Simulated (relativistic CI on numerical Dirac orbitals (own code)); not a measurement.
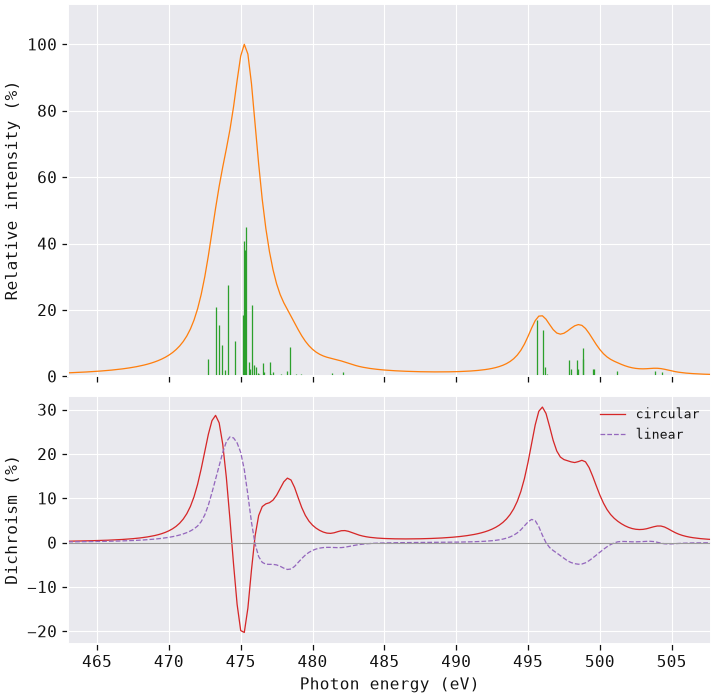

M₂,₃ X-ray absorption of Ru⁶⁺ (ruthenium, Z = 44), [Kr] 4d², in no crystal field (free ion). Sticks are the strongest transitions, on a scale of their own. Multiplet model: relativistic Dirac–Coulomb–Breit theory, one configuration a step, Slater integrals scaled by 1, 300 K, Voigt broadening (Lorentzian 2 eV, Gaussian 0.4 eV full widths), computed with a radial Dirac CI code. Dichroism is for the ground state at zero temperature, magnetised by an exchange field of 10 meV on Sz (linear: z less the mean of x and y).

Q: What does the spectrum show?

A: The main maxima lie at 475.3 eV (100), 495.9 eV (18) and 498.5 eV (16), heights in % of the largest; the centroid is at 479.5 eV. The lower edge holds 0.81 of the intensity (branching ratio, edges parted at 489 eV), and the core spin-orbit splitting of the orbitals is 22.7 eV. The ground state has S = 0.99. The circular dichroism (Δm = −1 less Δm = +1) is largest at 496.0 eV, 31 % of the isotropic maximum; its integrals over the lower and upper edge are 0.057 and 0.096 of the sum over the three polarisations. The magnetised ground state has ⟨Lz⟩ = 2.67 and ⟨Sz⟩ = −0.67.

Note: free-ion energies, so absolute edge positions are off by a few eV from solids.
